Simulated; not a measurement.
# Where Rb sits on Al(111)

Rb atoms on one face of an Al(111) slab of four planes, one for every four atoms of the outermost plane. The atoms were relaxed with PBE with D3(BJ) dispersion. Deeper planes are drawn paler.

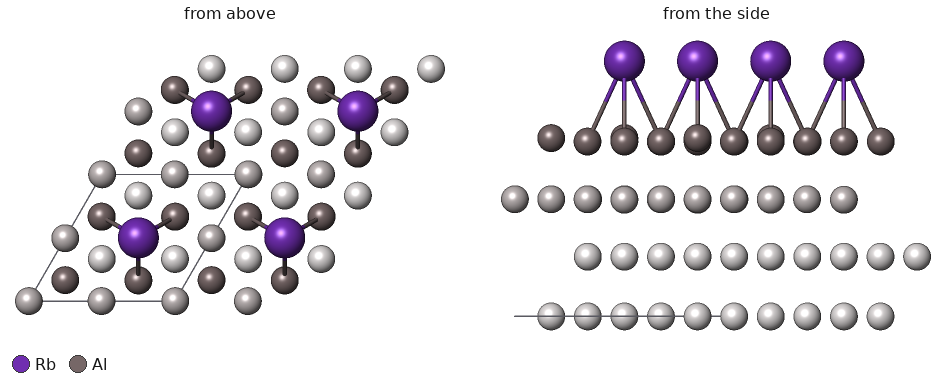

Each Rb sits in a hollow between three atoms, 3.11 Å above the outermost plane of Al, with Rb–Al distances of 3.56 Å. An atom of the second plane lies straight below, which makes it the hcp hollow. Whether another site would be lower in energy isn't told by this run.

Measured cost: 38 s on 4 threads of Intel Xeon 6975P-C (Granite Rapids), shared host (relaxation of atoms and DOS, PBE-D3(BJ), RbAl16, 17 atoms, k-mesh 6×6×1, cutoff 420 eV).
